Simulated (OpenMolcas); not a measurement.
## C₂H₃BFN: excited-state calculation (part 1 of 4)

The run: excited-state calculation of C₂H₃BFN, SMILES FB1C=NC1. Method and program: CASSCF/ANO-XS-VDZP, DKH2 (OpenMolcas 26.06).

The geometry comes from this level: PBE0-D4/def2-TZVP.

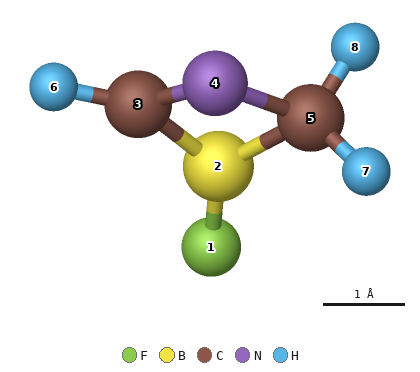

**Figure 1.** The input geometry (ball-and-stick view, seen at a tilt; atoms are numbered from 1 in the order of the input). Bond lengths as drawn: B–C 1.55 to 1.58 Å, B–F 1.31 Å, C–H 1.09 Å and C–N 1.29 to 1.51 Å.

## Input file
```
&GATEWAY
 Coord
 8
 angstrom
 F        0.213200      -1.007300       1.918400
 B       -0.024100      -0.304800       0.836200
 C        0.319000       1.128500       0.345800
 N        0.303900       0.728600      -0.881200
 C       -0.301700      -0.640600      -0.682300
 H        0.656500       2.120900       0.633900
 H        0.257100      -1.432700      -1.186200
 H       -1.331600      -0.649700      -1.040300
 Basis=ANO-XS-VDZP
 Group=NoSym
 RICD

&SEWARD
 Relativistic=R02E00

&RASSCF
 FileOrb=$CurrDir/step1.ScfOrb
 Spin=1
 Nactel=6 0 0
 Inactive=15
 Ras2=6
 CIRoot=2 2 1
 OrbListing=NoCore
```

Command:
```bash
export MOLCAS_MEM=1860
pymolcas step2.input > step2.log
```

## The program's output
```
--- Start Module: gateway ---

                                              &GATEWAY

                       available to each process: 1.9 GB of memory, 1 thread

++    Symmetry information:
      ---------------------

                    Character Table for C1

                             E
                    a        1  x, y, xy, Rz, z, xz, Ry, yz, Rx, I
--

++    Basis set information:
      ----------------------

      Basis set label: F.ANO-XS...3S2P1D.

      Electronic valence basis set:
      ------------------
      Associated Effective Charge   9.000000 au
      Associated Actual Charge      9.000000 au
      Nuclear Model: Finite nucleus - Gaussian distribution
        Gaussian exponent, Xi/bohr**(-2):  5.35469E+08

      Shell  nPrim  nBasis  Cartesian Spherical Contaminant
         s       8       3        X
         p       4       2        X
         d       1       1                 X

      Basis set label: B.ANO-XS...3S2P1D.

      Electronic valence basis set:
      ------------------
      Associated Effective Charge   5.000000 au
      Associated Actual Charge      5.000000 au
      Nuclear Model: Finite nucleus - Gaussian distribution
        Gaussian exponent, Xi/bohr**(-2):  7.11787E+08

      Shell  nPrim  nBasis  Cartesian Spherical Contaminant
         s       8       3        X
         p       4       2        X
         d       1       1                 X

      Basis set label: C.ANO-XS...3S2P1D.

      Electronic valence basis set:
      ------------------
      Associated Effective Charge   6.000000 au
      Associated Actual Charge      6.000000 au
      Nuclear Model: Finite nucleus - Gaussian distribution
        Gaussian exponent, Xi/bohr**(-2):  6.80775E+08

      Shell  nPrim  nBasis  Cartesian Spherical Contaminant
         s       8       3        X
         p       4       2        X
         d       1       1                 X

      Basis set label: N.ANO-XS...3S2P1D.

      Electronic valence basis set:
      ------------------
      Associated Effective Charge   7.000000 au
      Associated Actual Charge      7.000000 au
      Nuclear Model: Finite nucleus - Gaussian distribution
        Gaussian exponent, Xi/bohr**(-2):  6.28656E+08

      Shell  nPrim  nBasis  Cartesian Spherical Contaminant
         s       8       3        X
         p       4       2        X
         d       1       1                 X

      Basis set label: C.ANO-XS...3S2P1D.

      Electronic valence basis set:
      ------------------
      Associated Effective Charge   6.000000 au
      Associated Actual Charge      6.000000 au
      Nuclear Model: Finite nucleus - Gaussian distribution
        Gaussian exponent, Xi/bohr**(-2):  6.80775E+08

      Shell  nPrim  nBasis  Cartesian Spherical Contaminant
         s       8       3        X
         p       4       2        X
         d       1       1                 X

      Basis set label: H.ANO-XS...2S1P.

      Electronic valence basis set:
      ------------------
      Associated Effective Charge   1.000000 au
      Associated Actual Charge      1.000000 au
      Nuclear Model: Finite nucleus - Gaussian distribution
        Gaussian exponent, Xi/bohr**(-2):  2.12482E+09

      Shell  nPrim  nBasis  Cartesian Spherical Contaminant
         s       4       2        X
         p       1       1        X
--

++    Molecular structure info:
      -------------------------

                    ************************************************
                    **** Cartesian Coordinates / bohr, angstrom ****
                    ************************************************

     Center  Label                x              y              z                     x              y              z
        1      F1               0.402890      -1.903521       3.625251              0.213200      -1.007300       1.918400
        2      B2              -0.045542      -0.575989       1.580189             -0.024100      -0.304800       0.836200
        3      C3               0.602823       2.132556       0.653467              0.319000       1.128500       0.345800
        4      N4               0.574288       1.376854      -1.665227              0.303900       0.728600      -0.881200
        5      C5              -0.570130      -1.210559      -1.289360             -0.301700      -0.640600      -0.682300
        6      H6               1.240605       4.007920       1.197897              0.656500       2.120900       0.633900
        7      H7               0.485849      -2.707411      -2.241593              0.257100      -1.432700      -1.186200
        8      H8              -2.516359      -1.227755      -1.965882             -1.331600      -0.649700      -1.040300

                    ***************************************
                    *    InterNuclear Distances / bohr    *
                    ***************************************

               1 F1            2 B2            3 C3            4 N4            5 C5            6 H6
    1 F1       0.000000
    2 B2       2.479054        0.000000
    3 C3       5.016113        2.935201        0.000000
    4 N4       6.227310        3.838034        2.438902        0.000000
    5 C5       5.057703        2.985328        4.040645        2.854063        0.000000
    6 H6       6.445072        4.776248        2.054303        3.945119        6.057865        0.000000
    7 H7       5.922244        4.408101        5.640952        4.125681        2.064559        7.582573
    8 H8       6.343456        4.370853        5.280339        4.052960        2.060530        7.178898

               7 H7            8 H8
    7 H7       0.000000
    8 H8       3.358370        0.000000

                    *******************************************
                    *    InterNuclear Distances / angstrom    *
                    *******************************************

               1 F1            2 B2            3 C3            4 N4            5 C5            6 H6
    1 F1       0.000000
    2 B2       1.311859        0.000000
    3 C3       2.654413        1.553241        0.000000
    4 N4       3.295351        2.031000        1.290611        0.000000
    5 C5       2.676421        1.579768        2.138217        1.510305        0.000000
    6 H6       3.410585        2.527481        1.087090        2.087667        3.205684        0.000000
    7 H7       3.133917        2.332667        2.985063        2.183216        1.092518        4.012525
    8 H8       3.356813        2.312956        2.794235        2.144734        1.090386        3.798909

               7 H7            8 H8
    7 H7       0.000000
    8 H8       1.777173        0.000000

                    **************************************
                    *    Valence Bond Angles / degree    *
                    **************************************
                          Atom centers                 Phi
                      1 F1       2 B2       3 C3       135.61
                      1 F1       2 B2       5 C5       135.31
                      3 C3       2 B2       5 C5        86.07
                      2 B2       3 C3       4 N4        90.67
                      2 B2       3 C3       6 H6       145.82
                      4 N4       3 C3       6 H6       122.58
                      3 C3       4 N4       5 C5        99.23
                      2 B2       5 C5       4 N4        82.15
                      2 B2       5 C5       7 H7       120.50
                      2 B2       5 C5       8 H8       118.90
                      4 N4       5 C5       7 H7       113.04
                      4 N4       5 C5       8 H8       110.06
                      7 H7       5 C5       8 H8       109.00

           ***************************************************************
           *              Valence Dihedral Angles / degree               *
           ***************************************************************
                    Atom centers                       Phi1     Phi2     Theta
           1 F1       2 B2       3 C3       4 N4        135.61    90.67   151.07
           1 F1       2 B2       3 C3       6 H6        135.61   145.82   -16.29
           5 C5       2 B2       3 C3       6 H6         86.07   145.82  -177.83
           1 F1       2 B2       5 C5       4 N4        135.31    82.15  -152.62
           1 F1       2 B2       5 C5       7 H7        135.31   120.50   -40.45
           1 F1       2 B2       5 C5       8 H8        135.31   118.90    98.75
           3 C3       2 B2       5 C5       4 N4         86.07    82.15     9.02
           3 C3       2 B2       5 C5       7 H7         86.07   120.50   121.19
           3 C3       2 B2       5 C5       8 H8         86.07   118.90   -99.61
           4 N4       3 C3       2 B2       5 C5         90.67    86.07   -10.47
           2 B2       3 C3       4 N4       5 C5         90.67    99.23    11.08
           5 C5       4 N4       3 C3       6 H6         99.23   122.58  -177.31
           3 C3       4 N4       5 C5       7 H7         99.23   113.04  -130.87
           3 C3       4 N4       5 C5       8 H8         99.23   110.06   106.98
           2 B2       5 C5       4 N4       3 C3         82.15    99.23   -11.00
--

            Nuclear Potential Energy            145.30248046 au

--- Stop Module: gateway /rc=_RC_ALL_IS_WELL_ ---

--- Start Module: seward ---

                                              &SEWARD

                       available to each process: 1.9 GB of memory, 1 thread

               SEWARD will generate:
                  Multipole Moment integrals up to order  2
                  Kinetic Energy integrals
                  Nuclear Attraction integrals (finite nuclei - Gaussian type)
                  One-Electron Hamiltonian integrals
                  Velocity integrals
                  Relativistic Douglas-Kroll-Hess integrals:
                    - Parametrization         : EXP
                    - DKH order of Hamiltonian: 2
                    - DKH order of Properties : 0
                         - multipole moment operators
                         - electric potential operators
                         - contact operators
                  Orbital angular momentum around (  0.2082  -0.1702   0.7361 )
                  Velocity quadrupole around (  0.2082  -0.1702   0.7361 )
                  RI decomposed two-electron repulsion integrals stored Cholesky style
                   - acCD auxiliary basis
                   - CD Threshold:   1.00E-04

                   Integrals are discarded if absolute value <: 1.00E-14
                   Integral cutoff threshold is set to       <: 1.00E-16

            Nuclear Potential Energy            145.30248046 au

      Basis set specifications :
      Symmetry species         a
      Basis functions           85

--- Stop Module: seward /rc=_RC_ALL_IS_WELL_ ---
--- Module seward spent 1 second ---

--- Start Module: rasscf ---

                                              &RASSCF

                       available to each process: 1.9 GB of memory, 1 thread

      Header of the ONEINT file:
      --------------------------

      OrdInt status: non-squared

      Cartesian coordinates in angstrom:
      -----------------------------------------------------
      No.  Label        X            Y            Z
      -----------------------------------------------------
       1   F1         0.21320000  -1.00730000   1.91840000
       2   B2        -0.02410000  -0.30480000   0.83620000
       3   C3         0.31900000   1.12850000   0.34580000
       4   N4         0.30390000   0.72860000  -0.88120000
       5   C5        -0.30170000  -0.64060000  -0.68230000
       6   H6         0.65650000   2.12090000   0.63390000
       7   H7         0.25710000  -1.43270000  -1.18620000
       8   H8        -1.33160000  -0.64970000  -1.04030000
      -----------------------------------------------------
      Nuclear repulsion energy =  145.30248046

++    Wave function specifications:
      -----------------------------

      Number of closed shell electrons          30
      Number of electrons in active shells       6
      Max number of holes in RAS1 space          0
      Max nr of electrons in RAS3 space          0
      Number of inactive orbitals               15
      Number of active orbitals                  6
      Number of secondary orbitals              64
      Spin quantum number                      0.0
      State symmetry                             1
--

++    Orbital specifications:
      -----------------------

      Symmetry species                           1
                                                 a
      Frozen orbitals                            0
      Inactive orbitals                         15
      Active orbitals                            6
      RAS1 orbitals                              0
      RAS2 orbitals                              6
      RAS3 orbitals                              0
      Secondary orbitals                        64
      Deleted orbitals                           0
      Number of basis functions                 85
--

++    CI expansion specifications:
      ----------------------------

      Number of CSFs                           175
      Number of spin combinations              210
      Number of determinants                   400
      Number of root(s) required                 2
      Root chosen for geometry opt.              2
      CI roots used                              1     2
      weights                                0.500 0.500
      highest root included in the CI            2
      max. size of the explicit Hamiltonian    175
--

++    Optimization specifications:
      ----------------------------

      RASSCF algorithm: LK RI/DF
      Maximum number of macro iterations       200
      Maximum number of SX iterations          100
      Threshold for RASSCF energy            1.000E-08
      Threshold for max MO rotation          1.000E-01
      Threshold for max BLB element          1.000E-04
      Level shift parameter                  5.000E-01
      Make Quasi-Newton update
--

      The MO-coefficients are taken from the file:
      step1.ScfOrb
      Title: SCF orbitals

      Total molecular charge    0.00

      ************************************************************************************************************************
      *                                            Wave function control section                                             *
      ************************************************************************************************************************

                                         RASSCF iterations: Energy and convergence statistics
                                         ----------------------------------------------------
```

The OpenMolcas run behind this (8 atoms in its input) took 9.9 s (wall time) on one thread of Intel Xeon Platinum 8259CL (Skylake/Cascade Lake). The host was shared, so the time is rough.
